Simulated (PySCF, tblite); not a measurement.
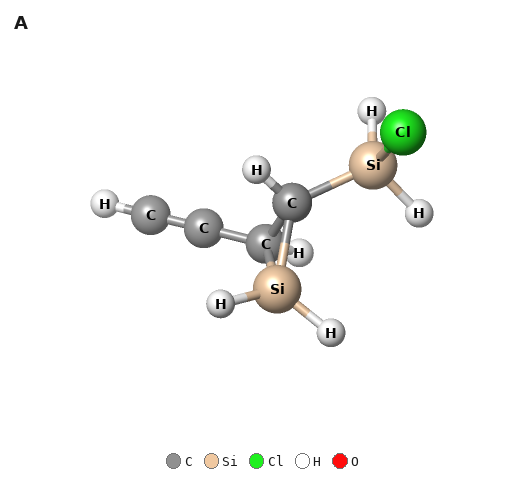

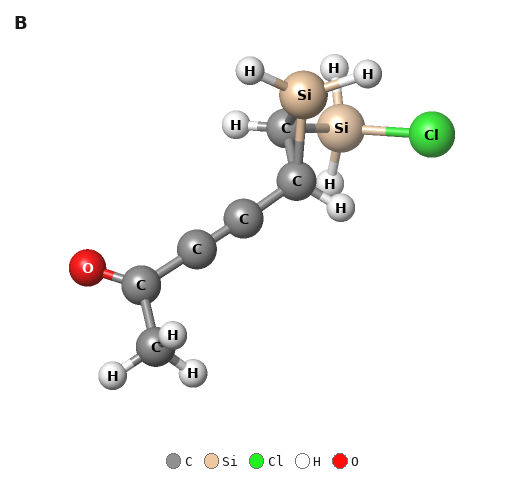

Two related species, optimised with GFN2-xTB; properties computed with PySCF 2.14.0. Both: charge 0, singlet.

Question. What are A and B?

Answer. A is C4H7ClSi2 (C#C[C@@H]1[SiH2][C@H]1[SiH2]Cl), B is C6H9ClOSi2 (CC(=O)C#C[C@@H]1[SiH2][C@H]1[SiH2]Cl).

Compare them. With PBE0/pcSseg-1: dipole moment (D), HOMO–LUMO gap (eV), HOMO energy (Kohn–Sham orbital) (eV), shielding of Cl (ppm), Hirshfeld charge of Cl (e), IAO charge of Cl (e). With GFN2-xTB: mean Cl–Si length (Å).

```csv
quantity,A,B
dipole moment (D),1.57,2.85
HOMO–LUMO gap (eV),6.41,5.65
HOMO energy (Kohn–Sham orbital) (eV),−6.86,−7.11
shielding of Cl (ppm),996.1,1021.9
Hirshfeld charge of Cl (e),−0.13,−0.11
IAO charge of Cl (e),−0.32,−0.32
mean Cl–Si length (Å),2.025,2.024
```

Each is one conformer, and GFN2-xTB frequency runs at these geometries show minima.

The geometry is semi-empirical. Around Si such bond lengths and angles can be off by a tenth of an ångström or more and by several degrees, and values that hang on the shape move with them.

Wall time of the runs with 14 to 19 atoms in the input: PBE0/pcSseg-1 NMR shielding in PySCF (2 runs), 47 s to 1.7 min each. They ran on one thread of Arm Neoverse N1. Each time covers all that its run computed. The hosts were shared, so the times are rough.
